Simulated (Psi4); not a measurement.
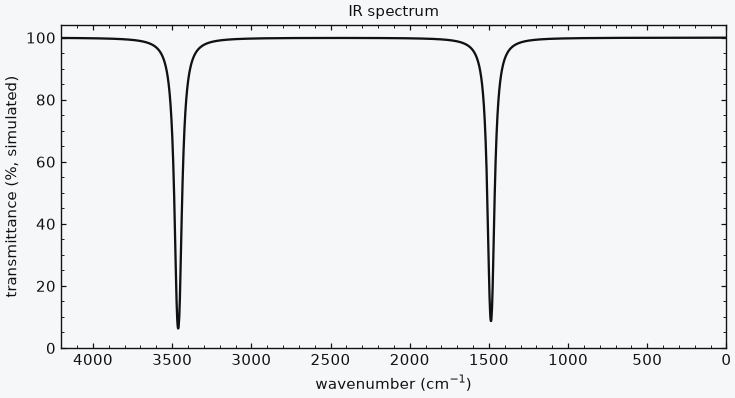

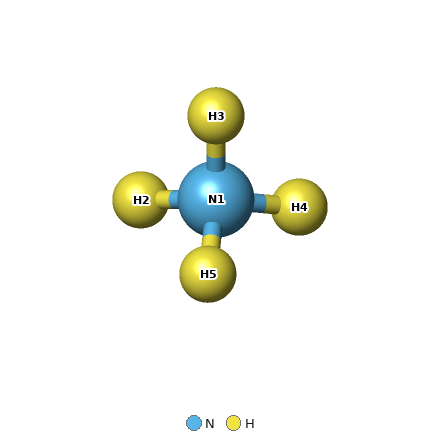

Infrared spectrum of NH₄⁺, SMILES [NH4+]. Unscaled harmonic wavenumbers and double-harmonic intensities, B3LYP/def2-TZVP (dispersion D3(BJ)), Psi4, at a geometry relaxed at this level, isolated molecule. Modes within 2 cm⁻¹ of each other count as one line, with their intensities summed. Lorentzian lines of 30 cm⁻¹ full width. Close modes add up in the curve.

**List the modes.**

| cm⁻¹ | km/mol |
| --- | --- |
| 1486.8 (×3) | 475.7 |
| 1720.2 (×2) | 0.0 |
| 3362.2 | 0.0 |
| 3462.0 (×3) | 537.8 |

Run time: the Psi4 run behind this (5 atoms in its input) took 1.9 min of wall time on one thread of Intel Xeon Platinum 8259CL (Skylake/Cascade Lake). The host was shared, so the time is rough.
